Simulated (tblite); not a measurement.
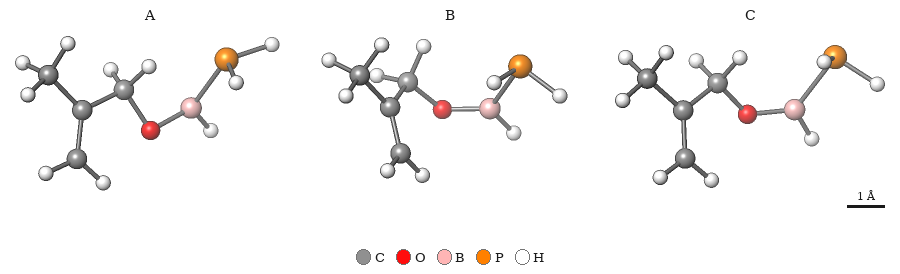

3 geometries from one relaxation of C$_{4}$H$_{10}$BOP, in shuffled order. A ball-and-stick model, seen at a tilt.

Level of theory: GFN2-xTB geometry optimisation, gas phase (tblite 0.8.0). 

**Order the frames from highest to lowest energy.**

A, C, B. They are steps 0, 76, 152, at +1.887 eV, +0.049 eV relative to the last. The energy falls by 1.887 eV in 152 geometry steps. An H atom moves most after the best rigid fit: 1.93 Å. Largest moves by element: H 1.93 Å, O 1.08 Å, C 0.79 Å, P 0.46 Å, B 0.12 Å. Among the contacts that change: B–O 1.483 → 1.320 Å, H–P 1.468 → 1.382 Å, H–P 1.443 → 1.379 Å, C–H 1.131 → 1.086 Å. Among the angles between lasting bonds that change: C–O–B 103.3° → 124.3°, H–P–H 110.4° → 93.5°, B–P–H 113.3° → 96.8°. Groups turn about C–O by about 90°, C–C by about 25°. Cost: 2.9 s on 1 thread of Intel(R) Xeon(R) Processor @ 2.50GHz, on a shared host.
